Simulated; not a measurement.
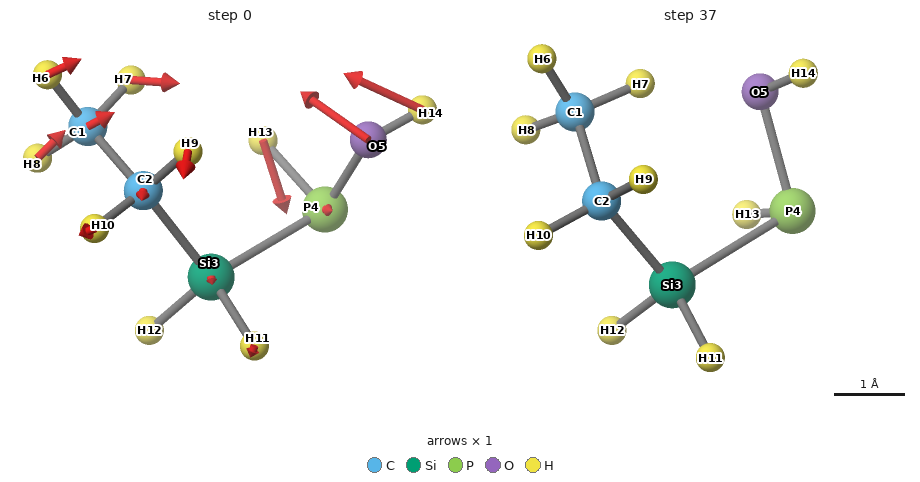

The structure of C$_{2}$H$_{9}$OPSi before (left) and after (right) a relaxation, at one scale. The red arrows give the displacements, at their true length.

The picture is a ball-and-stick view, seen at a tilt.

The run prepares the start of a later molecular dynamics calculation, from a guessed geometry.

All numbers below come from an electronic-structure code, RKS BLYP-D4/STO-3G.

Input
```yaml
crystal:
  periodic: [false, false, false]
  atoms:
    - { symbol: C, position_ang: [-0.932, 1.0463, 1.0372] }
    - { symbol: C, position_ang: [0.4249, 0.5123, 0.9685] }
    - { symbol: Si, position_ang: [0.5511, -1.2252, 0.3089] }
    - { symbol: P, position_ang: [0.0598, -1.2984, -1.8414] }
    - { symbol: O, position_ang: [0.818, -0.0555, -2.4472] }
    - { symbol: H, position_ang: [-0.9574, 2.1162, 1.4487] }
    - { symbol: H, position_ang: [-1.4015, 1.1618, 0.0324] }
    - { symbol: H, position_ang: [-1.6003, 0.4956, 1.6444] }
    - { symbol: H, position_ang: [1.0598, 1.1962, 0.4053] }
    - { symbol: H, position_ang: [0.8496, 0.5405, 2.0058] }
    - { symbol: H, position_ang: [1.9754, -1.7031, 0.4669] }
    - { symbol: H, position_ang: [-0.2857, -2.1336, 1.101] }
    - { symbol: H, position_ang: [-1.3294, -0.6658, -1.7068] }
    - { symbol: H, position_ang: [0.7547, -0.0164, -3.3949] }
basis:
  gaussian: { orbitals: STO-3G }
hamiltonian:
  xc: blyp
  dispersion: d4
relax:
  f_tol: 0.02
  max_steps: 40
output:
  orbitals: {}
```

Command:
```bash
dft run input.yaml --threads 1 --pin off --max-ram 2048MiB --backend cpu --events-out ev --progress --plain --runs-dir out
```

**Describe what moved and what it gained.**

The relaxation stopped without meeting its thresholds, so the last structure isn't shown to be converged. The largest move after the best rigid fit is that of O5, 1.40 Å. By element the largest moves are O 1.40 Å, H 1.32 Å, C 0.45 Å, P 0.15 Å, Si 0.12 Å. Near-neighbour distances that change, for instance: P4–O5 1.577 → 1.794 Å, C1–C2 1.460 → 1.572 Å, P4–H13 1.532 → 1.430 Å, O5–H14 0.951 → 1.045 Å. Among the angles between lasting bonds that change: P4–O5–H14 112.5° → 100.8°, H6–C1–H7 102.6° → 110.1°, O5–P4–H13 98.3° → 91.6°. Among other motions, groups turn about P4–O5 by about 75°, Si3–P4 by about 55°. The energy falls by 152.5 kJ/mol in 34 accepted moves (37 points after the start). Largest force component: 6 eV/Å at the start, 0.056 eV/Å at the end. The line search rejected the trial steps at points 16, 19, 28 of the run, counted from 0. The forces were under the threshold at step 13 (counted from 0), but the run went on from there.

Limits of the set-up: STO-3G is a minimal basis, so the numbers are rough.

The BLYP-D4/STO-3G relaxation behind this (14 atoms in its input) lasted 2 min of wall time on one thread of Intel Xeon Platinum 8488C (Sapphire Rapids), with a peak memory of 0.17 GiB. The host was shared, so the time is rough. The program was a development build.
